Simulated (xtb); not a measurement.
**C2H6O2Si: energy and gradient calculation**

System: C2H6O2Si.
Method: GFN1-xTB (xtb 6.7.1).

The geometry was optimised with GFN2-xTB.

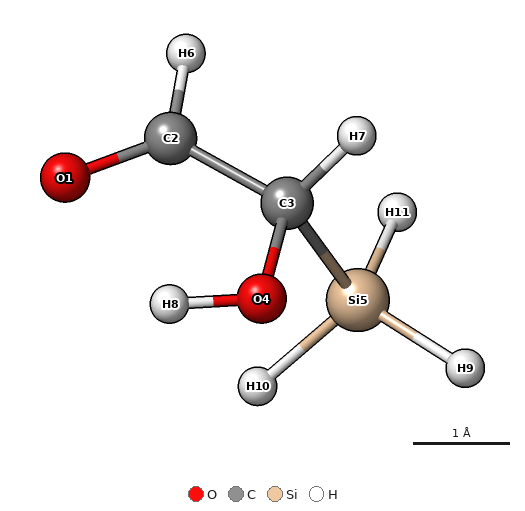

The structure as given in the input (ball-and-stick view, seen at a tilt; atoms are numbered from 1 in the order of the input). Bond lengths as drawn: C–C 1.47 Å, C–H 1.09 to 1.10 Å, C–O 1.21 to 1.41 Å, C–Si 1.94 Å, H–O 0.97 Å and H–Si 1.46 Å.

## Key numbers

```tsv
quantity	value
outcome	converged
electrons treated	30
total energy	−18.690280 hartree
dispersion energy	−0.003631 hartree
basis functions	38
largest force	0.770 eV/Å
HOMO	−11.85 eV
LUMO	−7.83 eV
dipole moment	3.17 D
hardware	1 thread of Arm Neoverse V1, 24 GiB of memory available, shared host
peak memory	0.071 GiB
```

## Input (struc.xyz)
```
11

O     -1.702471    -0.242485     1.477008
C     -0.510739    -0.064765     1.365035
C      0.266286    -0.577569     0.230219
O     -0.473240    -1.499430    -0.542585
Si     0.597921     0.854268    -1.032104
H      0.063503     0.537251     2.090306
H      1.201916    -1.033038     0.559827
H     -1.373401    -1.491324    -0.175123
H      1.262771     0.205608    -2.154771
H     -0.709383     1.386198    -1.401625
H      1.442237     1.868287    -0.395687
```

## File xcontrol
```
$chrg 0
$spin 0
$end
```

Run as:
```bash
xtb struc.xyz --grad -I xcontrol --gfn 1 --json -P 1 | tee run.log
```

## The program's output
```
* xtb version 6.7.1
   ID    Z sym.   atoms
    1    8 O      1, 4
    2    6 C      2, 3
    3   14 Si     5
    4    1 H      6-11

           -------------------------------------------------
          |                Calculation Setup                |
           -------------------------------------------------

          program call               : xtb struc.xyz --grad -I xcontrol --gfn 1 --json -P 1
          coordinate file            : struc.xyz
          omp threads                :                     1

           -------------------------------------------------
          |                 G F N 1 - x T B                 |
           -------------------------------------------------

      * Hamiltonian:
        H0-scaling (s, p, d)           1.850000    2.250000    2.000000
        zeta-weighting                 0.000000
      * Dispersion:
        s8                             2.400000
        a1                             0.630000
        a2                             5.000000
        s9                             0.000000
      * Repulsion:
        kExp                           1.500000
        rExp                           1.000000
      * Coulomb:
        alpha                          2.000000
        third order                    atomic
        anisotropic                    false
      * Halogen bond correction:
        rad-scale                      1.300000
        damping                        0.440000

          ...................................................
          :                      SETUP                      :
          :.................................................:
          :  # basis functions                  38          :
          :  # atomic orbitals                  37          :
          :  # shells                           23          :
          :  # electrons                        30          :
          :  # halogen bonds                     0          :
          :  max. iterations                   250          :
          :  Hamiltonian                  GFN1-xTB          :
          :  restarted?                      false          :
          :  GBSA solvation                  false          :
          :  PC potential                    false          :
          :  electronic temp.          300.0000000     K    :
          :  accuracy                    1.0000000          :
          :  -> integral cutoff          0.2500000E+02      :
          :  -> integral neglect         0.1000000E-07      :
          :  -> SCF convergence          0.1000000E-05 Eh   :
          :  -> wf. convergence          0.2000000E-04 e    :
          :  Broyden damping             0.4000000          :
          :  net charge                          0          :
          :  unpaired electrons                  0          :
          ...................................................

 iter      E             dE          RMSdq      gap      omega  full diag
   1    -18.7467435 -0.187467E+02  0.689E+00    4.69       0.0  T
   2    -18.8317839 -0.850404E-01  0.408E+00    3.99       1.0  T
   3    -18.8331493 -0.136542E-02  0.149E+00    4.07       1.0  T
   4    -18.8364059 -0.325660E-02  0.220E-01    3.99       1.0  T
   5    -18.8366262 -0.220244E-03  0.333E-02    4.03       1.0  T
   6    -18.8366390 -0.128911E-04  0.110E-02    4.02       2.7  T
   7    -18.8366397 -0.685646E-06  0.301E-03    4.02      10.0  T
   8    -18.8366398 -0.393946E-07  0.109E-03    4.02      27.7  T
   9    -18.8366398 -0.901789E-08  0.311E-04    4.02      96.9  T
  10    -18.8366398 -0.562899E-09  0.642E-05    4.02     469.4  T
  11    -18.8366398 -0.354916E-10  0.319E-05    4.02     946.2  T

   *** convergence criteria satisfied after 11 iterations ***

         #    Occupation            Energy/Eh            Energy/eV
      -------------------------------------------------------------
         1        2.0000           -0.7931909             -21.5838
       ...           ...                  ...                  ...
         9        2.0000           -0.5631263             -15.3234
        10        2.0000           -0.5503519             -14.9758
        11        2.0000           -0.5245000             -14.2724
        12        2.0000           -0.4937995             -13.4370
        13        2.0000           -0.4900756             -13.3356
        14        2.0000           -0.4548522             -12.3772
        15        2.0000           -0.4354175             -11.8483 (HOMO)
        16                         -0.2876327              -7.8269 (LUMO)
        17                         -0.2227474              -6.0613
        18                         -0.1985157              -5.4019
        19                         -0.1886387              -5.1331
        20                         -0.1433742              -3.9014
       ...                                ...                  ...
        37                          1.3549465              36.8700
      -------------------------------------------------------------
                  HL-Gap            0.1477848 Eh            4.0214 eV
             Fermi-level           -0.3615251 Eh           -9.8376 eV

 SCC (total)                   0 d,  0 h,  0 min,  0.008 sec
 SCC setup                      ...        0 min,  0.000 sec (  0.882%)
 Dispersion                     ...        0 min,  0.000 sec (  0.366%)
 classical contributions        ...        0 min,  0.000 sec (  0.103%)
 integral evaluation            ...        0 min,  0.002 sec ( 21.815%)
 iterations                     ...        0 min,  0.003 sec ( 35.006%)
 molecular gradient             ...        0 min,  0.003 sec ( 40.049%)
 printout                       ...        0 min,  0.000 sec (  1.610%)

         :::::::::::::::::::::::::::::::::::::::::::::::::::::
         ::                     SUMMARY                     ::
         :::::::::::::::::::::::::::::::::::::::::::::::::::::
         :: total energy             -18.690279865448 Eh    ::
         :: gradient norm              0.026112626571 Eh/a0 ::
         :: HOMO-LUMO gap              4.021428659100 eV    ::
         ::.................................................::
         :: SCC energy               -18.836639783752 Eh    ::
         :: -> electrostatic           0.091247513801 Eh    ::
         :: repulsion energy           0.149991102564 Eh    ::
         :: dispersion energy         -0.003631184260 Eh    ::
         :: halogen bond corr.         0.000000000000 Eh    ::
         :: add. restraining           0.000000000000 Eh    ::
         :: total charge              -0.000000000000 e     ::
         :::::::::::::::::::::::::::::::::::::::::::::::::::::

           -------------------------------------------------
          |                Property Printout                |
           -------------------------------------------------

    * Orbital Energies and Occupations

         #    Occupation            Energy/Eh            Energy/eV
      -------------------------------------------------------------
         1        2.0000           -0.7931909             -21.5838
       ...           ...                  ...                  ...
         3        2.0000           -0.6895447             -18.7635
         4        2.0000           -0.6595183             -17.9464
         5        2.0000           -0.6462984             -17.5867
         6        2.0000           -0.6309201             -17.1682
         7        2.0000           -0.5975644             -16.2606
         8        2.0000           -0.5797612             -15.7761
         9        2.0000           -0.5631263             -15.3234
        10        2.0000           -0.5503519             -14.9758
        11        2.0000           -0.5245000             -14.2724
        12        2.0000           -0.4937995             -13.4370
        13        2.0000           -0.4900756             -13.3356
        14        2.0000           -0.4548522             -12.3772
        15        2.0000           -0.4354175             -11.8483 (HOMO)
        16                         -0.2876327              -7.8269 (LUMO)
        17                         -0.2227474              -6.0613
        18                         -0.1985157              -5.4019
        19                         -0.1886387              -5.1331
        20                         -0.1433742              -3.9014
        21                         -0.1171623              -3.1881
        22                         -0.0939644              -2.5569
        23                         -0.0861377              -2.3439
        24                         -0.0826425              -2.2488
        25                         -0.0717944              -1.9536
        26                         -0.0619474              -1.6857
       ...                                ...                  ...
        37                          1.3549465              36.8700
      -------------------------------------------------------------
                  HL-Gap            0.1477848 Eh            4.0214 eV
             Fermi-level           -0.3615251 Eh           -9.8376 eV

  Mulliken/CM5 charges         n(s)   n(p)   n(d)
     1     -0.50392 -0.56577   1.727  4.777  0.000
     2      0.35673  0.34587   1.037  2.606  0.000
     3      0.10018  0.09570   1.012  2.887  0.000
     4     -0.52988 -0.73017   1.696  4.833  0.000
     5      0.30499  0.00911   1.326  1.846  0.523
     6      0.01098  0.07399   0.989  0.000  0.000
     7      0.05631  0.12517   0.944  0.000  0.000
     8      0.36981  0.55183   0.630  0.000  0.000
     9     -0.04655  0.04091   1.047  0.000  0.000
    10     -0.04784  0.03948   1.048  0.000  0.000
    11     -0.07081  0.01387   1.071  0.000  0.000

Wiberg/Mayer (AO) data.
largest (>0.10) Wiberg bond orders for each atom

 ---------------------------------------------------------------------------
     #   Z sym  total        # sym  WBO       # sym  WBO       # sym  WBO
 ---------------------------------------------------------------------------
     1   8      1.994 --     2      1.745
     2   6      3.884 --     1      1.745     3      1.061     6      0.940
     3   6      3.884 --     2      1.061     4      0.933     7      0.910
                             5      0.848
     4   8      2.015 --     3      0.933     8      0.839     5      0.175
     5  14      3.985 --    10      0.932     9      0.929    11      0.928
                             3      0.848     4      0.175
     6   1      1.009 --     2      0.940
     7   1      1.009 --     3      0.910
     8   1      0.879 --     4      0.839
     9   1      0.992 --     5      0.929
    10   1      0.991 --     5      0.932
    11   1      0.989 --     5      0.928
 ---------------------------------------------------------------------------

Topologies differ in total number of bonds
Writing topology from bond orders to xtbtopo.mol

 dipole moment from electron density (au)
     X       Y       Z
   1.1177   0.5442   0.1056  total (Debye):    3.171

           -------------------------------------------------
          | TOTAL ENERGY              -18.690279865448 Eh   |
          | GRADIENT NORM               0.026112626571 Eh/α |
          | HOMO-LUMO GAP               4.021428659100 eV   |
           -------------------------------------------------

------------------------------------------------------------------------
------------------------------------------------------------------------
 total:
 *  cpu-time:     0 d,  0 h,  0 min,  0.014 sec
 * ratio c/w:     1.000 speedup
 SCF:
 *  cpu-time:     0 d,  0 h,  0 min,  0.008 sec
 * ratio c/w:     1.000 speedup
```

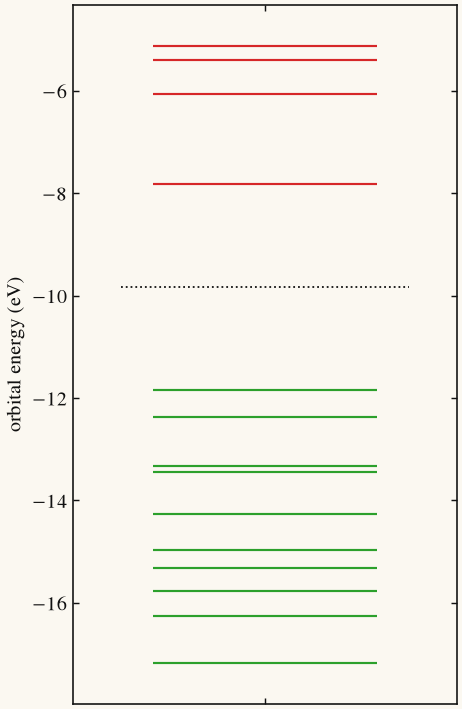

Orbital energies near the frontier; the dotted line parts filled from empty levels, and levels within 0.02 eV of each other stand side by side. Highest filled −11.85 eV, lowest empty −7.83 eV, 4.02 eV apart.

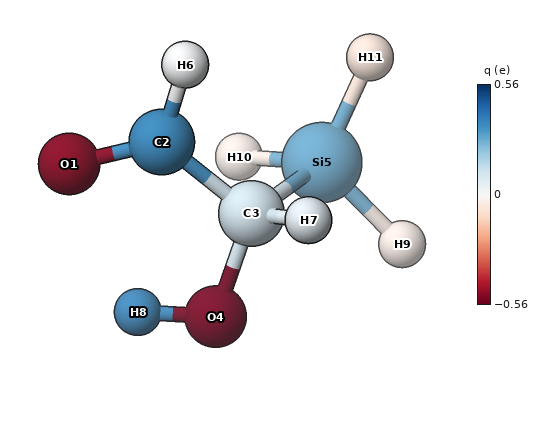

Mulliken charges, as the colour of each atom (ball-and-stick view, seen at a tilt; atoms are numbered from 1 in the order of the input). By element: O −0.53 to −0.50, C +0.10 to +0.36, Si +0.30 and H −0.07 to +0.37 e.
